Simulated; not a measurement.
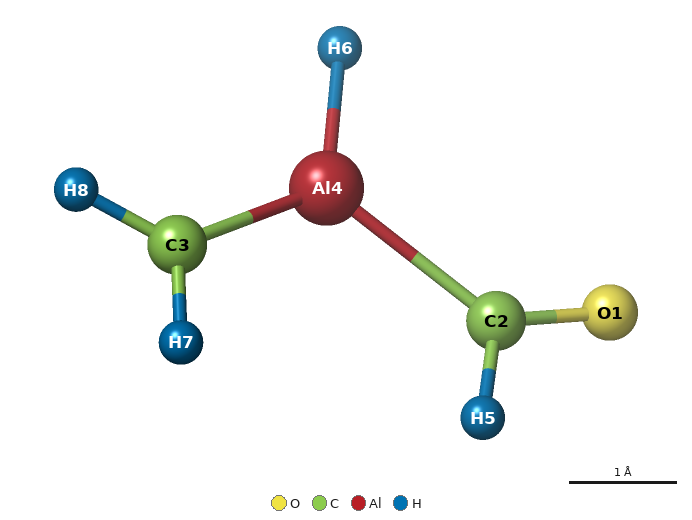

The view is orthographic, and the bar gives the scale. Charge −1, singlet. The geometry was computed by an optimisation with PBE0-D4/def2-TZVPD. No frequency run is at hand to confirm it as a minimum.

Write Cartesian coordinates in Å in the frame of the picture: x to the right, y up, z towards the viewer, origin at the mean of the atomic positions.

```xyz
8
C2H4AlO
O    2.58  -0.51  -0.95
C    1.51  -0.59  -0.36
C   -1.50   0.13   0.67
Al  -0.09   0.66  -0.39
H    1.38  -1.50   0.30
H    0.03   1.97  -1.32
H   -1.46  -0.79   1.26
H   -2.45   0.64   0.80
```

The PBE0-D4/def2-TZVPD run behind this (8 atoms in its input) took 29 s of wall time on 2 threads of Arm Neoverse V2. The host was shared with other jobs. The program was a development build.
